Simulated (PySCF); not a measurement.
# Excited-state calculation, with input and output: C$_{6}$H$_{13}$Al

The run: excited-state calculation of C$_{6}$H$_{13}$Al. Method and program: TDDFT HCTH407/3-21G, vertical, gas phase, core orbitals frozen in the response (PySCF 2.14.0).

The geometry comes from this level: GFN2-xTB. It belongs to a series of runs on one base structure; here: HCTH407/3-21G; 25 states.

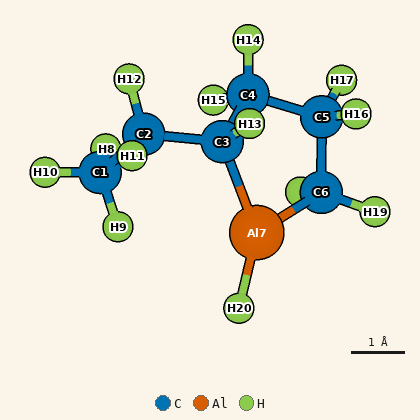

Fig. 1: The input geometry (ball-and-stick view, seen at a tilt; atoms are numbered from 1 in the order of the input). Sticks mark near contacts.

**The input**
```
{"job": {"kind": "uv", "xc": "HCTH407", "basis": "3-21G", "nstates": 25, "ntriplets": 0, "tda": false}, "charge": 0, "multiplicity": 1}
C      2.261245     0.800470    -0.024208
C      1.827326    -0.590538     0.417247
C      0.303425    -0.697875     0.562440
C     -0.422806    -0.811825    -0.798897
C     -1.931072    -0.581586    -0.615365
C     -2.206815     0.846893    -0.089026
Al    -0.701265     0.921179     1.221250
H      1.914410     1.019121    -1.032136
H      1.826906     1.545605     0.653578
H      3.344041     0.903924    -0.005907
H      2.289817    -0.811352     1.382485
H      2.191883    -1.333840    -0.299874
H      0.095096    -1.635522     1.102456
H     -0.249128    -1.788739    -1.260963
H     -0.044703    -0.050066    -1.486298
H     -2.303317    -1.312281     0.110338
H     -2.449548    -0.762654    -1.561556
H     -2.121201     1.553321    -0.926128
H     -3.244449     0.923665     0.253477
H     -0.384992     1.872777     2.394052
```

The first line tells a small driver script what to run in PySCF; the rest is the geometry in Å.

Machine: 1 CPU thread, shared host.

Launch command:
```bash
OMP_NUM_THREADS=1 python <driver script> task.json out
```

**What the program printed**
```
coarse grid: 16200 points
cycle   1  E = -476.1146890119  dE =  3.059e-02  |g| = 6.606e-01  |ddm| = 3.994e+00
cycle   2  E = -475.9155019446  dE =  1.992e-01  |g| = 1.044e+00  |ddm| = 2.351e+00
cycle   3  E = -476.2417580118  dE = -3.263e-01  |g| = 8.080e-02  |ddm| = 1.570e+00
cycle   4  E = -476.2439296336  dE = -2.172e-03  |g| = 3.803e-02  |ddm| = 1.959e-01
cycle   5  E = -476.2442953791  dE = -3.657e-04  |g| = 9.056e-03  |ddm| = 5.245e-02
cycle   6  E = -476.2443233200  dE = -2.794e-05  |g| = 1.927e-03  |ddm| = 1.597e-02
cycle   7  E = -476.2443242531  dE = -9.331e-07  |g| = 8.339e-04  |ddm| = 3.736e-03
final grid: 148976 points
cycle   8  E = -476.2931669631  dE = -5.347e-05  |g| = 8.985e-03  |ddm| = 3.651e-02
cycle   9  E = -476.2931377317  dE =  2.923e-05  |g| = 1.340e-02  |ddm| = 2.817e-02
cycle  10  E = -476.2931880704  dE = -5.034e-05  |g| = 9.756e-04  |ddm| = 1.906e-02
cycle  11  E = -476.2931883570  dE = -2.866e-07  |g| = 2.970e-04  |ddm| = 1.764e-03
cycle  12  E = -476.2931883800  dE = -2.295e-08  |g| = 4.143e-05  |ddm| = 4.232e-04
cycle  13  E = -476.2931883807  dE = -7.175e-10  |g| = 1.430e-05  |ddm| = 1.012e-04
```

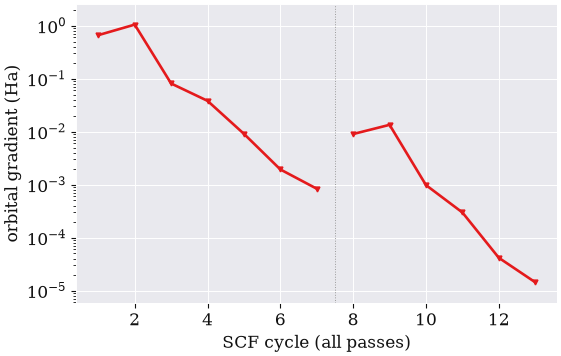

Fig. 2: Convergence of the self-consistent field: orbital gradient against the SCF cycle. The dotted line marks the change from a coarse to the final integration grid. The first 7 cycles use a coarse grid, the final grid takes over at cycle 8, and the field converges after 13 cycles in all.

```
converged SCF energy = -476.2931883807

Static polarisability (au): isotropic 80.829, principal 67.172 86.112 89.204

Singlet excitations
state   eV       nm        f      main configurations
  1   3.9327    315.3   0.00172   H->L 1.00
  2   4.7390    261.6   0.00208   H-1->L 1.00
  3   5.7391    216.0   0.00103   H-2->L 0.99
  4   5.9364    208.9   0.00353   H-3->L 0.99
  5   6.3793    194.4   0.01465   H->L+1 0.86
  6   6.4573    192.0   0.00481   H-4->L 0.79, H-5->L 0.17
  7   6.5122    190.4   0.00394   H-5->L 0.79, H-4->L 0.14
  8   6.8398    181.3   0.04597   H->L+2 0.85
  9   7.1365    173.7   0.00497   H-6->L 0.93
 10   7.3139    169.5   0.04204   H-1->L+1 0.51, H-1->L+2 0.41
 11   7.5682    163.8   0.03676   H-8->L 0.52, H-7->L 0.42
 12   7.6663    161.7   0.07314   H-1->L+2 0.31, H-9->L 0.20, H-1->L+1 0.15
 13   7.7609    159.8   0.08455   H-8->L 0.23, H-7->L 0.17, H-9->L 0.15
 14   7.8611    157.7   0.04431   H->L+3 0.89
 15   8.0063    154.9   0.08257   H-9->L 0.54, H-7->L 0.27
 16   8.0821    153.4   0.01970   H-2->L+1 0.85
 17   8.1043    153.0   0.00284   H->L+4 0.94
 18   8.2785    149.8   0.02550   H-3->L+1 0.90
 19   8.3814    147.9   0.00474   H-2->L+2 0.89, H->L+5 0.09
 20   8.4413    146.9   0.11144   H->L+5 0.75, H-2->L+2 0.08
 21   8.5729    144.6   0.00665   H-3->L+2 0.97
 22   8.7711    141.4   0.08553   H-1->L+3 0.47, H-4->L+1 0.26
 23   8.7873    141.1   0.02639   H-4->L+1 0.71, H-1->L+3 0.15
 24   8.8539    140.0   0.03917   H-10->L 0.58, H-5->L+1 0.17, H-1->L+4 0.12
 25   8.8924    139.4   0.00922   H-1->L+4 0.57, H->L+6 0.19, H-10->L 0.18
```

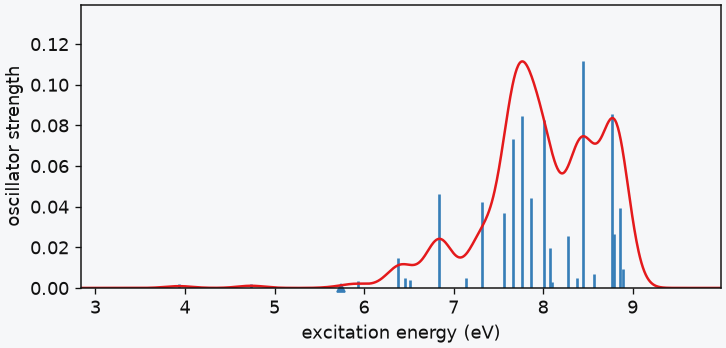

Fig. 3: Computed excitations as sticks (degenerate states added up, dark ones marked on the axis), with a Gaussian envelope of 0.35 eV full width at half maximum, scaled to the tallest. Of the 25 states the lowest lies at 3.93 eV (f = 0.002); the strongest line is at 8.44 eV, or 147 nm (f = 0.111).

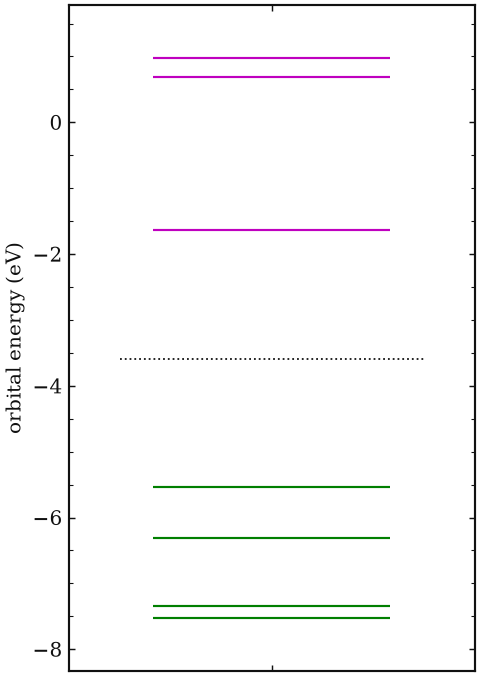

Fig. 4: Orbital energies near the frontier; the dotted line parts filled from empty levels, and levels within 0.02 eV of each other stand side by side. Highest filled −5.54 eV, lowest empty −1.63 eV, 3.91 eV apart.

**Key numbers**

```tsv
quantity	value
outcome	converged
total energy	−476.293188 hartree
HOMO	−5.54 eV
LUMO	−1.63 eV
dipole moment	0.42 D
mean polarisability	80.83 a.u.
lowest excitation	3.93 eV
wall time	16 s
peak memory	0.49 GiB
```

Settings chosen away from the usual ones: HCTH407/3-21G; 25 states.

Hardware: one thread of Arm Neoverse V2. The machine was shared with other jobs.
